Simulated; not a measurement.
SiHBrCl4: several calculations on one system

Part 1: Relaxation

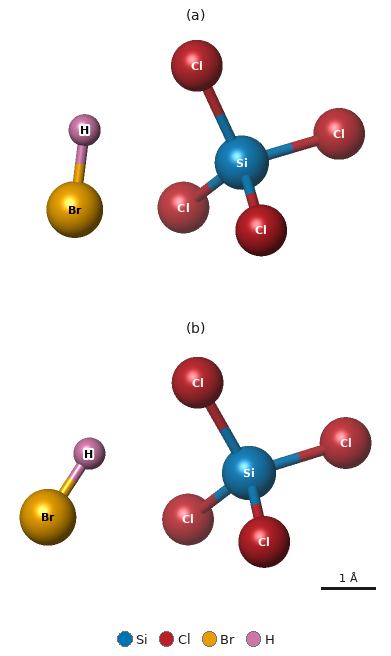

The structure of SiHBrCl$_{4}$ before (top) and after (bottom) a relaxation, at one scale.

Style: ball-and-stick. Shown at a tilt.

The run was meant to prepare an end point of a later path (reaction) calculation, from a guessed geometry; whether the relaxed structure still is that end point isn't judged here.

Computed with an electronic-structure code, RKS PBE-D4/def2-SVP. Set-up: no spin polarisation; force threshold 0.03 eV/Å; at most 50 steps.

**What changed between the two?**

The energy falls by 4.60 kcal/mol in 8 geometry steps. The largest force component goes from 1.2 to 0.011 eV/Å. The Br atom moves most after the best rigid fit: 0.57 Å. Largest moves by element: Br 0.57 Å, H 0.23 Å, Si 0.16 Å, Cl 0.15 Å. Among the contacts that change: Br–Si 3.527 → 4.208 Å, Br–H 1.505 → 1.440 Å, Cl–Si 2.108 → 2.069 Å, Cl–Si 2.061 → 2.049 Å. Bond angles that change, for instance: Cl–Si–Cl 104.3° → 108.4°, Cl–Si–Cl 113.8° → 110.5°, Cl–Si–Cl 111.7° → 109.1°.

Limits of the set-up: the start holds two separate molecules, 2.6 Å apart at their closest, whose relative position is a soft coordinate.

Part 2: Relaxation

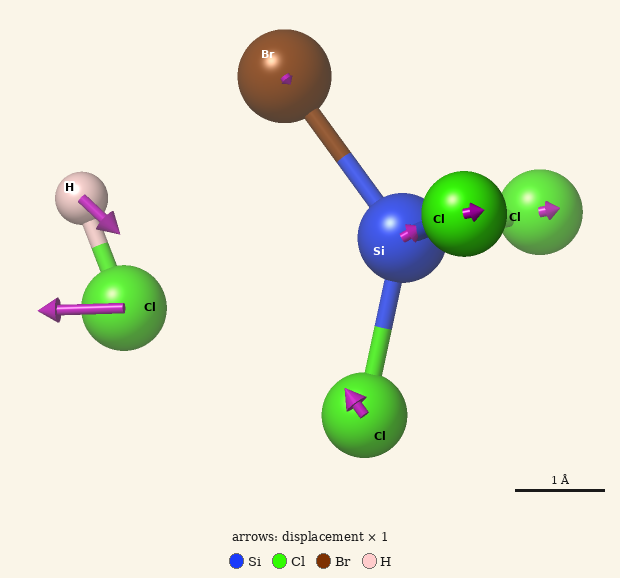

This is a relaxation of SiHBrCl4. The starting structure is drawn; purple arrows show the displacements, at their true length. The two geometries are superimposed by the best rigid fit.

Style: ball-and-stick. Shown at a tilt.

The run was meant to prepare an end point of a later path (reaction) calculation, from a guessed geometry; whether the relaxed structure still is that end point isn't judged here.

The calculation used RKS PBE-D4/def2-SVP. Settings: no spin polarisation; force threshold 0.03 eV/Å; at most 50 steps.

Q: Atoms of which element are displaced furthest, and by how much?

A: Chlorine: up to 1.02 Å, against 0.61 Å for hydrogen.

Q: What happened in the run?

A: A Cl atom moves most after the best rigid fit: 1.02 Å. By element the largest moves are Cl 1.02 Å, H 0.61 Å, Si 0.28 Å, Br 0.12 Å. Some distances before and after: Br–Cl 3.231 → 3.924 Å, Cl–Cl 3.064 → 3.701 Å, Br–Si 2.291 → 2.229 Å, Cl–H 1.338 → 1.302 Å. Among the angles between lasting bonds that change: Cl–Si–Br 130.4° → 109.2°, Cl–Si–Br 103.3° → 109.0°, Cl–Si–Cl 104.9° → 109.9°. After 11 accepted moves (12 points after the start) the energy has fallen by 0.546 eV. The largest force component goes from 1.1 to 0.016 eV/Å. The line search rejected the trial step at point 10 of the run, counted from 0. Cost: 11 s on 4 threads of Intel(R) Xeon(R) 6975P-C (Granite Rapids) (shared host), peak memory 0.23 GiB.

Limits of the set-up: the start holds two separate molecules, 2.8 Å apart at their closest, whose relative position is a soft coordinate.

Part 3: Path

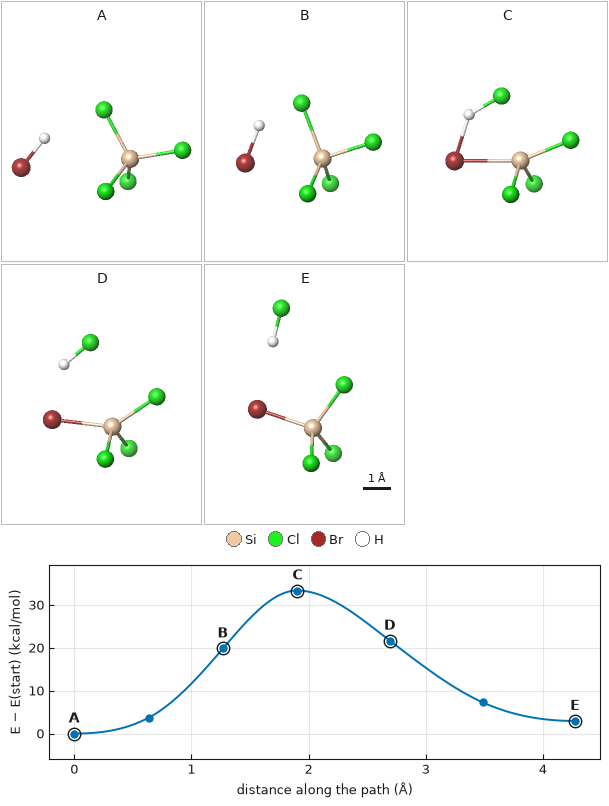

A nudged-elastic-band calculation for SiHBrCl$_{4}$, made up at the start of SiCl4 and HBr. Images are numbered from 0 (start) to 6 (end). Frames A to E are images 0, 2, 3, 4, 6. Style: ball-and-stick. Shown at a tilt.

All numbers below come from RKS PBE-D4/def2-SVP. Settings: 5 movable images; climbing image; force threshold 0.05 eV/Å; iteration limit 60; starting path through a guess of the saddle point.

Q: Read off the barrier and say what moves.

A: Breaking: Br–H (1.44 → 2.62 Å), Cl–Si (2.07 → 4.62 Å). Forming: Cl–H (2.55 → 1.30 Å), Br–Si (4.21 → 2.23 Å). The energy climbs by 33.4 kcal/mol to image 3 and then falls by 30.4 kcal/mol, so the end point sits at +2.9 kcal/mol. The band is converged.

Limits of the set-up: the start holds two separate molecules, 2.5 Å apart at their closest, whose relative position is a soft coordinate.
